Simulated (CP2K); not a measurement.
**C2HClF2 (SMILES FC(F)=CCl) at BLYP-D3(BJ)/DZVP-MOLOPT-SR-GTH (core potential)**

Aim: the vertical singlet–triplet gap of C2HClF2 at BLYP-D3(BJ)/DZVP-MOLOPT-SR-GTH (core potential), from 2 runs. 

Program for the calculation: CP2K 2026.2.

## 1. The molecule

C2HClF2: 6 atoms, total charge 0, spin state singlet. As SMILES, `FC(F)=CCl`. The shape is that of a PBE0-D4/def2-TZVP optimisation.

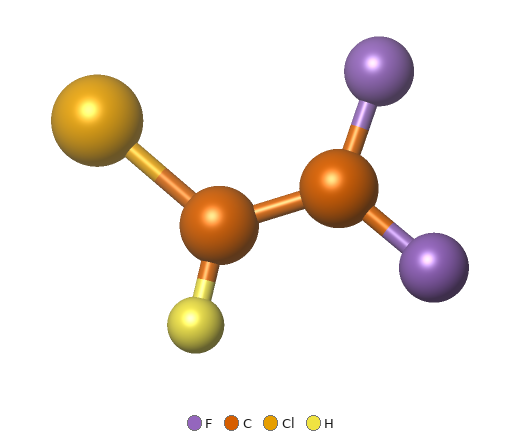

Viewed from a chosen angle; fluorine purple, carbon orange, chlorine amber, hydrogen yellow.

## 2. A single-point energy at BLYP-D3(BJ)/DZVP-MOLOPT-SR-GTH (core potential)

gas.inp

```
&GLOBAL
   PROJECT gas
   RUN_TYPE ENERGY
   PRINT_LEVEL MEDIUM
&END

&FORCE_EVAL
   METHOD QUICKSTEP
   &DFT
      BASIS_SET_FILE_NAME BASIS_MOLOPT
      POTENTIAL_FILE_NAME GTH_POTENTIALS
      ! Quickstep
      &QS
         METHOD GPW
         EPS_DEFAULT 1.0E-10
      &END
      ! real-space grids
      &MGRID
         CUTOFF 400
         REL_CUTOFF 50
         NGRIDS 4
      &END
      ! cluster boundary conditions
      &POISSON
         PERIODIC NONE
         POISSON_SOLVER MULTIPOLE
      &END
      ! self-consistent field
      &SCF
         SCF_GUESS ATOMIC
         EPS_SCF 1.0E-06
         MAX_SCF 80
         ADDED_MOS 5
         &DIAGONALIZATION
            ALGORITHM STANDARD
         &END
         &MIXING
            METHOD BROYDEN_MIXING
            ALPHA 0.3
            NBUFFER 8
         &END
      &END
      ! exchange and correlation
      &XC
         &XC_FUNCTIONAL BLYP
         &END
         &VDW_POTENTIAL
            POTENTIAL_TYPE PAIR_POTENTIAL
            &PAIR_POTENTIAL
               TYPE DFTD3(BJ)
               PARAMETER_FILE_NAME dftd3.dat
               REFERENCE_FUNCTIONAL BLYP
               R_CUTOFF 15
            &END
         &END
      &END
      &PRINT
         &MOMENTS
            PERIODIC F
            REFERENCE COM
            MAX_MOMENT 1
         &END
         &MO ON
            ENERGIES T
            OCCUPATION_NUMBERS T
            NDIGITS 6
            &EACH
               QS_SCF 0
            &END
            ADD_LAST NUMERIC
         &END
         &HIRSHFELD OFF
         &END
      &END
   &END
   &SUBSYS
      ! box in angstrom
      &CELL
         ABC 8.9 10.1 9.9
         PERIODIC NONE
      &END
      &COORD
         SCALED T
         F    0.60898989   0.42870594   0.64616869
         C    0.53782584   0.45327822   0.53286869
         F    0.52938315   0.34729604   0.45780808
         C    0.48321798   0.57099802   0.50186667
         Cl   0.39101011   0.60066733   0.35383131
         H    0.49608989   0.65270396   0.57111111
      &END
      &KIND F
         BASIS_SET DZVP-MOLOPT-SR-GTH-q7
         POTENTIAL GTH-BLYP-q7
      &END
      &KIND C
         BASIS_SET DZVP-MOLOPT-SR-GTH-q4
         POTENTIAL GTH-BLYP-q4
      &END
      &KIND Cl
         BASIS_SET DZVP-MOLOPT-SR-GTH-q7
         POTENTIAL GTH-BLYP-q7
      &END
      &KIND H
         BASIS_SET DZVP-MOLOPT-SR-GTH-q1
         POTENTIAL GTH-BLYP-q1
      &END
   &END
&END
```

The run is started by

```sh
OMP_NUM_THREADS=1 cp2k.psmp gas.inp > gas.out
```

What it wrote, cut to the lines that bear on the results:

```text
CP2K| version string:                                       CP2K version 2026.2
[...]
 GLOBAL| Method name                                                        CP2K
[...]
 GLOBAL| Run type                                                         ENERGY
[...]
 DFT| Spin restricted Kohn-Sham (RKS) calculation                            RKS
 DFT| Multiplicity                                                             1
[...]
 DFT| Charge                                                                   0
[...]
 FUNCTIONAL| BECKE88:
 FUNCTIONAL| LYP:
[...]
 QS| Method:                                                                 GPW
[...]
 QS| Density cutoff [a.u.]:                                                200.0
[...]
 QS| Relative density cutoff [a.u.]:                                        25.0
[...]
                             - Atoms:                                          6
[...]
                             - Spherical basis functions:                     70
[...]
 Number of electrons:                                                         30
[...]
     1 NoMix/Diag. 0.30E+00    0.7     1.01194912       -75.2126313538 -7.52E+01
[...]
    59 Broy./Diag. 0.30E+00    0.9     0.00000015       -75.3087659358 -2.75E-07
  *** SCF run converged in    59 steps ***
[...]
  Overlap energy of the core charge distribution:               0.00000158461533
  Self energy of the core charge distribution:               -191.10638959962012
  Core Hamiltonian energy:                                     53.08091288962827
  Hartree energy:                                              78.69601984917713
  Exchange-correlation energy:                                -15.97060267194672
  Dispersion energy:                                           -0.00870798764811
  Total energy:                                               -75.30876593579418
[...]
                     Mulliken Population Analysis
 #  Atom  Element  Kind  Atomic population                           Net charge
       1     F        1          7.135906                             -0.135906
       2     C        2          3.701453                              0.298547
       3     F        1          7.128649                             -0.128649
       4     C        2          4.098507                             -0.098507
       5     Cl       3          7.000563                             -0.000563
       6     H        4          0.934923                              0.065077
 # Total charge                             30.000000                 -0.000000
[...]
  Dipole moment [Debye]
    X=  0.6392902E-01 Y=  0.7124726E+00 Z=  0.5123363E+00  Total=      0.8798822
 ENERGY| Total FORCE_EVAL ( QS ) energy [hartree]            -75.308765935794185
[...]
```

Run time: 56 s. Hardware: 1 thread of Arm Neoverse V1, shared host; peak memory 1.2 GiB.

## 3. The triplet, same level

qs.inp

```
&global
    project qs
    run_type ENERGY
    print_level MEDIUM
&end global

&force_eval
    method QUICKSTEP
    &dft
        basis_set_file_name BASIS_MOLOPT
        potential_file_name GTH_POTENTIALS
        charge 0
        multiplicity 3
        unrestricted_kohn_sham T
        &qs
            method GPW
            eps_default 1.0E-10
        &end qs
        &mgrid
            cutoff 400
            rel_cutoff 50
            ngrids 4
        &end mgrid
        &poisson
            periodic NONE
            poisson_solver MULTIPOLE
        &end poisson
        &scf
            scf_guess ATOMIC
            eps_scf 1.0E-06
            max_scf 30
            &ot ON
                minimizer DIIS
                preconditioner FULL_ALL
            &end ot
            &outer_scf
                eps_scf 1.0E-06
                max_scf 10
            &end outer_scf
        &end scf
        &xc
            &xc_functional BLYP
            &end xc_functional
            &vdw_potential
                potential_type PAIR_POTENTIAL
                &pair_potential
                    type DFTD3(BJ)
                    parameter_file_name dftd3.dat
                    reference_functional BLYP
                    r_cutoff 15
                &end pair_potential
            &end vdw_potential
        &end xc
        &print
            &moments
                periodic F
                reference COM
                max_moment 1
            &end moments
            &mo_cubes
                nlumo 5
                nhomo -1
                write_cube F
            &end mo_cubes
            &hirshfeld OFF
            &end hirshfeld
        &end print
    &end dft
    &subsys
        &cell
            abc [angstrom] 8.9 10.1 9.9
            periodic NONE
        &end cell
        &coord
            F      0.901010    -0.810380     1.342040
            C      0.267650    -0.562200     0.220370
            F      0.192510    -1.632620    -0.522730
            C     -0.218360     0.626770    -0.086550
            Cl    -1.039010     0.926430    -1.552100
            H     -0.103800     1.452000     0.598970
        &end coord
        &topology
            &center_coordinates
            &end center_coordinates
        &end topology
        &kind F
            basis_set DZVP-MOLOPT-SR-GTH-q7
            potential GTH-BLYP-q7
        &end kind
        &kind C
            basis_set DZVP-MOLOPT-SR-GTH-q4
            potential GTH-BLYP-q4
        &end kind
        &kind Cl
            basis_set DZVP-MOLOPT-SR-GTH-q7
            potential GTH-BLYP-q7
        &end kind
        &kind H
            basis_set DZVP-MOLOPT-SR-GTH-q1
            potential GTH-BLYP-q1
        &end kind
    &end subsys
&end force_eval
```

The run is started by

```sh
OMP_NUM_THREADS=1 cp2k.psmp qs.inp > qs.out
```

What it wrote, cut to the lines that bear on the results:

```text
CP2K| version string:                                       CP2K version 2026.2
[...]
 GLOBAL| Method name                                                        CP2K
[...]
 GLOBAL| Run type                                                         ENERGY
[...]
 DFT| Spin unrestricted (spin-polarized) Kohn-Sham calculation               UKS
 DFT| Multiplicity                                                             3
[...]
 DFT| Charge                                                                   0
[...]
 FUNCTIONAL| BECKE88:
 FUNCTIONAL| LYP:
[...]
 QS| Method:                                                                 GPW
[...]
 QS| Density cutoff [a.u.]:                                                200.0
[...]
 QS| Relative density cutoff [a.u.]:                                        25.0
[...]
                             - Atoms:                                          6
[...]
                             - Spherical basis functions:                     70
[...]
 Number of electrons:                                                         16
[...]
     1 OT DIIS     0.15E+00    1.4     0.08360953       -72.5783741280 -7.26E+01
[...]
     6 OT DIIS     0.15E+00    1.6     0.00000038       -75.1523129328 -1.82E-08
  *** SCF run converged in     6 steps ***
[...]
  Overlap energy of the core charge distribution:               0.00000158461411
  Self energy of the core charge distribution:               -191.10638959962012
  Core Hamiltonian energy:                                     53.43979036261499
  Hartree energy:                                              78.56016808194666
  Exchange-correlation energy:                                -16.03717537465009
  Dispersion energy:                                           -0.00870798771980
  Total energy:                                               -75.15231293281424
[...]
  Dipole moment [Debye]
    X= -0.3422371E+00 Y=  0.1241111E+01 Z=  0.4285935E-02  Total=      1.2874402
[...]
 HOMO - LUMO gap [eV] :    3.065511
 ENERGY| Total FORCE_EVAL ( QS ) energy [hartree]            -75.152312932814240
[...]
```

It took 58 s on 1 thread of Arm Neoverse V1, shared host; peak memory 0.91 GiB.

## 4. Summary of results

Level: BLYP-D3(BJ)/DZVP-MOLOPT-SR-GTH (core potential).

| quantity | value |
| --- | --- |
| singlet: total energy | -75.30877 Eh |
| singlet: dipole moment | 0.88 D |
| singlet: HOMO energy | -5.92 eV |
| singlet: LUMO energy | -0.62 eV |
| singlet: HOMO–LUMO gap | 5.30 eV |
| singlet: dispersion energy | -22.86 kJ/mol |
| triplet: total energy | -75.15231 Eh |
| triplet: dipole moment | 1.29 D |
| triplet: HOMO energy (highest over α and β) | -1.57 eV |
| triplet: dispersion energy | -22.86 kJ/mol |
| triplet: ⟨S²⟩ | 2.007 |
| vertical energy of the triplet above the singlet | 4.257 eV |

**Reading.** At this shape the triplet lies 4.26 eV (411 kJ/mol) above the singlet.
